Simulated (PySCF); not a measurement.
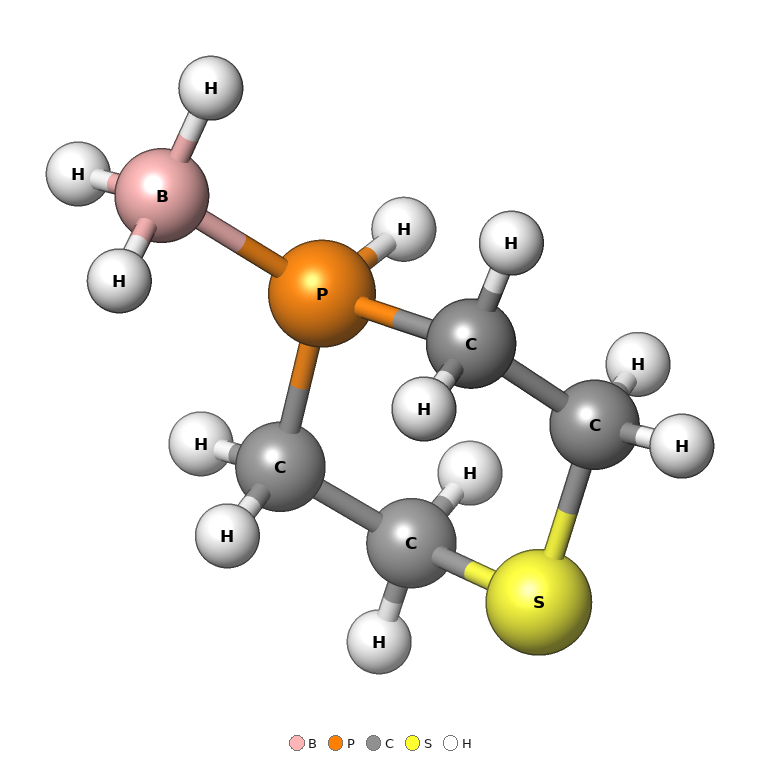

Computed geometry: GFN2-xTB optimisation. No frequency run is at hand to confirm it as a minimum. Method: CAM-B3LYP/def2-SVPD, gas phase (PySCF 2.14.0). Excitations: vertical, linear response.

What is the lowest vertical singlet excitation?

5.53 eV.

What is the mean static polarisability?

106.9 bohr³.

Give the HOMO energy (Kohn–Sham orbital) at this level.

−8.25 eV.

Estimate the LUMO energy (Kohn–Sham orbital).

0.91 eV.

The geometry is semi-empirical. Around B, P such bond lengths and angles can be off by a tenth of an ångström or more and by several degrees, and values that hang on the shape move with them.

Time and hardware: the TDDFT CAM-B3LYP/def2-SVPD run behind this (19 atoms in its input) took 2.5 min on one thread (processor not recorded).
